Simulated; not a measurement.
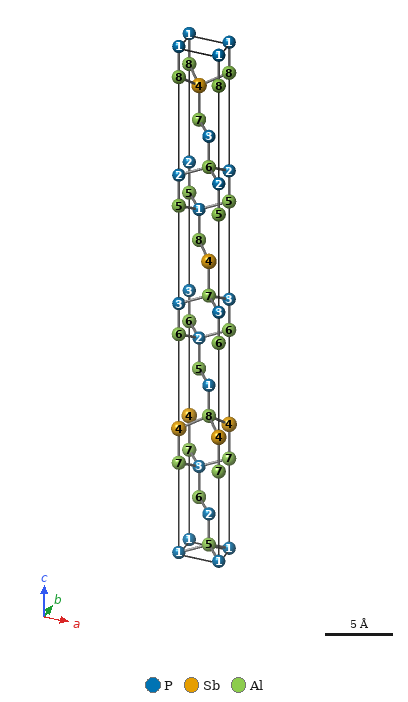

Figure 1. The input geometry (ball-and-stick view of the cell 3 times as large as that of the calculation, set on its symmetry axes, seen slightly off an axis; atoms are numbered from 1 in the order of the input). An atom can appear more than once, as a periodic image.

Single-point calculation, with input and output: Al4SbP3

System: Al4SbP3 (8 atoms in the cell).
Method: DFT, r2SCAN, plane waves, PAW.

The structure was built on a prototype by a generator; it need not be a known phase. The run did not end well. The geometry comes from this level: r2SCAN. Figures and captions count atoms from 1; the log counts them from 0 in places.

**Input**
```yaml
crystal:
  lattice:
    - [1.9956612502, 1.15219556, 13.0869624497]
    - [-1.9956612502, 1.15219556, 13.0869624497]
    - [0.0, -2.30439112, 13.0869624497]
  atoms:
    - { symbol: P, position: [0.0041529931, 0.0041529931, 0.0041529931] }
    - { symbol: P, position: [0.750082547, 0.750082547, 0.750082547] }
    - { symbol: P, position: [0.4961710502, 0.4961710502, 0.4961710502] }
    - { symbol: Sb, position: [0.2490112117, 0.2490112117, 0.2490112117] }
    - { symbol: Al, position: [0.6895472948, 0.6895472948, 0.6895472948] }
    - { symbol: Al, position: [0.4356363642, 0.4356363642, 0.4356363642] }
    - { symbol: Al, position: [0.181558886, 0.181558886, 0.181558886] }
    - { symbol: Al, position: [0.943839653, 0.943839653, 0.943839653] }
kpoints:
  mp_grid: { grid: [6, 6, 6] }
hamiltonian:
  xc: r2scan
scf:
  occupations: { method: fixed }
dielectric: {}
```

Launch command:
```bash
dft run input.yaml --threads 4 --pin off --max-ram 6451MiB --backend cpu --events-out ev --progress --plain --runs-dir out
```

**The program's output**
```
Engine: dft, x86_64-unknown-linux-gnu
Pseudopotentials: kind: paw
Pseudopotential: P, paw, valence charge 5, recommended cutoff 500 eV (meta_gga), P.paw
Pseudopotential: Sb, paw, valence charge 15, recommended cutoff 500 eV (meta_gga), Sb.paw
Pseudopotential: Al, paw, valence charge 3, recommended cutoff 500 eV (meta_gga), Al.paw
Functional definition: r2SCAN
  parameter k0 = 0.174
  parameter k1 = 0.065
  parameter a1 = 4.9479
  exchange = r2scan_x(k0 = k0, k1 = k1, a1 = a1)
  correlation = r2scan_c
Crystal: 8 atoms, lattice volume = 180.552 Å³
Basis set: ecut = 500 eV, 4589 PW (Γ), exchange–correlation on 400×400×400 points (64 copies of the dense FFT grid, shifted against one another)
Bands: 29, of which v1, the nominal top of the filled ones, is band 21 counted from 1 (20 counted from 0)
Symmetry: 6 space group operations
k-points: 68 of 216 (irreducible under 2 space group operations, time reversal used)
Non-local potential: P, projectors of the file, l = 0: 2, l = 1: 2, l = 2: 2
Non-local potential: Sb, projectors of the file, l = 0: 2, l = 1: 2, l = 2: 2, l = 3: 2
Non-local potential: Al, projectors of the file, l = 0: 2, l = 1: 2, l = 2: 1
PAW form: soft (Blöchl's): semilocal exchange-correlation on the pseudo side does not see the compensation charge
PAW frozen core: P, regenerated for the run's functional (the file was generated under x = pbe(κ = 0.804, μ = 0.2195149727645171), c = pbe(β = 0.06672455060314922))
PAW frozen core: Sb, regenerated for the run's functional (the file was generated under x = pbe(κ = 0.804, μ = 0.2195149727645171), c = pbe(β = 0.06672455060314922))
PAW frozen core: Al, regenerated for the run's functional (the file was generated under x = pbe(κ = 0.804, μ = 0.2195149727645171), c = pbe(β = 0.06672455060314922))
PAW one-centre angular grid: P, 302 points (default); XC on 160 Gauss nodes
PAW one-centre angular grid: Sb, 590 points (default); XC on 160 Gauss nodes
PAW one-centre angular grid: Al, 302 points (default); XC on 160 Gauss nodes
Initial density: superposition of atomic densities (neutral atoms: chi_scale 0, normalization atom), corrected by the library's trained network
Initial wavefunctions: pseudopotential atomic-orbital guess
Functional: x = r2scan, c = r2scan; τ floored in thin density (d = 2e-4 eV/Å³)
SCF iter   1: F=—  HF=-10942.624681 eV  |F-HF|=—  |Δ(HF+E_count)|=         —  Δρ=3.56e-3  dr2=1.04e-1  dr2_τ=4.19e-2  ethr=1.77e-3  ⟨swp⟩=6.3  Hψ=8989  notcnv=0  defer=391
preconditioner: auto → Resta (q_TF=auto, 2.140 Å⁻¹)  ε∞=4.2  [insulator: Δε(μ)=0.697 eV  Ē_g=8.696 eV  n_scr=38 (ndim 8)  ℏωp=15.6 eV  f_vac=0.000  ε∞_Penn≈4.2]
SCF iter   2: F=—  HF=-10942.712468 eV  |F-HF|=—  |Δ(HF+E_count)|=   8.78e-2  Δρ=2.33e-3  dr2=2.19e-2  dr2_τ=1.59e-4  ethr=2.48e-4  ⟨swp⟩=3.3  Hψ=3689  notcnv=0  defer=408
SCF iter   3: F=—  HF=-10942.708454 eV  |F-HF|=—  |Δ(HF+E_count)|=   4.01e-3  Δρ=6.72e-4  dr2=1.11e-3  dr2_τ=3.43e-5  ethr=5.21e-5  ⟨swp⟩=3.4  Hψ=2898  notcnv=0  defer=408
SCF iter   4: F=—  HF=-10942.708467 eV  |F-HF|=—  |Δ(HF+E_count)|=   1.22e-5  Δρ=1.88e-4  dr2=7.19e-5  dr2_τ=2.02e-6  ethr=2.65e-6  ⟨swp⟩=2.7  Hψ=2971  notcnv=0  defer=408
SCF iter   5: F=—  HF=-10942.708495 eV  |F-HF|=—  |Δ(HF+E_count)|=   2.83e-5  Δρ=3.16e-5  dr2=5.19e-6  dr2_τ=4.96e-8  ethr=1.71e-7  ⟨swp⟩=2.4  Hψ=2772  notcnv=0  defer=407
SCF iter   6: F=—  HF=-10942.708499 eV  |F-HF|=—  |Δ(HF+E_count)|=   4.03e-6  Δρ=1.19e-5  dr2=1.13e-6  dr2_τ=1.22e-8  ethr=1.24e-8  ⟨swp⟩=2.7  Hψ=3290  notcnv=0  defer=404
SCF iter   7: F=—  HF=-10942.708566 eV  |F-HF|=—  |Δ(HF+E_count)|=   6.68e-5  Δρ=3.25e-6  dr2=2.70e-8  dr2_τ=8.39e-10  ethr=2.69e-9  ⟨swp⟩=2.9  Hψ=3348  notcnv=0  defer=402
SCF iter   8: F=—  HF=-10942.708566 eV  |F-HF|=—  |Δ(HF+E_count)|=   7.83e-9  Δρ=7.54e-7  dr2=1.59e-9  dr2_τ=8.11e-11  ethr=6.42e-11  ⟨swp⟩=2.1  Hψ=3038  notcnv=0  defer=403
SCF iter   9: F=-10942.708566 eV  HF=-10942.708566 eV  |F-HF|=1.09e-11  |Δ(HF+E_count)|=  4.47e-10  Δρ=1.57e-7  dr2=6.56e-11  dr2_τ=1.53e-12  ethr=1.00e-12  ⟨swp⟩=13.0  Hψ=13037  notcnv=0
SCF 1 converged in 9 iterations: F = -10942.708566 eV  dr2 = 6.56e-11
  greatest PAW one-centre occupation: 0.993 electrons in one spin orbital (limit 2), on the Sb atom at site 3 (counted from 0), in its partial waves of l = 2
```

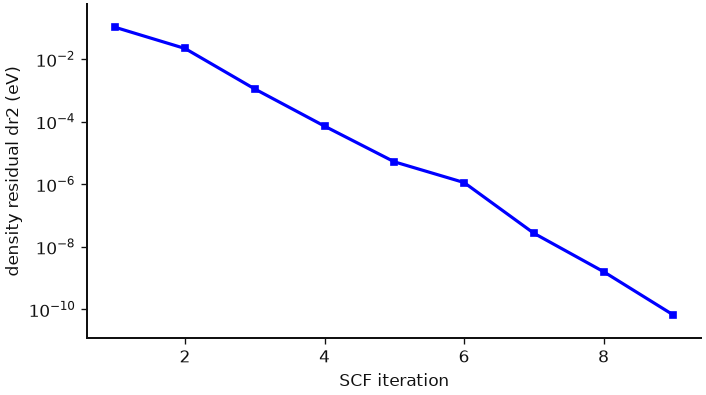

Figure 2. Convergence of the self-consistent field: density residual dr2 against the SCF iteration. The run ended after 9 iterations.

```
NSCF: frozen V_eff on 1 k-points
NSCF: frozen V_eff on 1 k-points
NSCF: frozen V_eff on 1 k-points
NSCF: frozen V_eff on 1 k-points
NSCF: frozen V_eff on 1 k-points
NSCF: frozen V_eff on 1 k-points
NSCF: frozen V_eff on 1 k-points
NSCF: frozen V_eff on 1 k-points
NSCF: frozen V_eff on 1 k-points
NSCF: frozen V_eff on 1 k-points
NSCF: frozen V_eff on 1 k-points
NSCF: frozen V_eff on 1 k-points
NSCF: frozen V_eff on 1 k-points
NSCF: frozen V_eff on 1 k-points
NSCF: frozen V_eff on 1 k-points
NSCF: frozen V_eff on 1 k-points
NSCF: frozen V_eff on 1 k-points
NSCF: frozen V_eff on 1 k-points
NSCF: frozen V_eff on 1 k-points
NSCF: frozen V_eff on 1 k-points
NSCF: frozen V_eff on 1 k-points
NSCF: frozen V_eff on 1 k-points
NSCF: frozen V_eff on 1 k-points
NSCF: frozen V_eff on 1 k-points
NSCF: frozen V_eff on 1 k-points
NSCF: frozen V_eff on 1 k-points
NSCF: frozen V_eff on 1 k-points
NSCF: frozen V_eff on 1 k-points
NSCF: frozen V_eff on 1 k-points
NSCF: frozen V_eff on 1 k-points
NSCF: frozen V_eff on 1 k-points
NSCF: frozen V_eff on 1 k-points
NSCF: frozen V_eff on 1 k-points
NSCF: frozen V_eff on 1 k-points
NSCF: frozen V_eff on 1 k-points
NSCF: frozen V_eff on 1 k-points
NSCF: frozen V_eff on 1 k-points
DFPT response loops at Γ: preconditioner auto → Resta (q_TF=auto, 2.140 Å⁻¹)  ε∞=12.3 (no band partly filled); β = 1.00, the filter's whole step (`scf.mixing.beta` (0.50) is not read by the response loops at its default; to damp them type it under 1.00, their step now; it binds the ground state too); Broyden in place of MSR1
```

**What the run reported**

```json
{"quantity": "outcome", "value": "stopped at the time limit"}
{"quantity": "space group (tolerance 0.01 Å)", "value": "R3m (160)"}
{"quantity": "hardware", "value": "4 threads of Intel Xeon @ 2.50GHz (Skylake/Cascade Lake), 32 GiB of memory available, shared host"}
{"quantity": "wall time", "value": "4.6 min (CPU time 17 min)"}
{"quantity": "peak memory", "value": "5.9 GiB"}
```

**What went wrong**

The run was cut off by its time limit, so the output is incomplete.
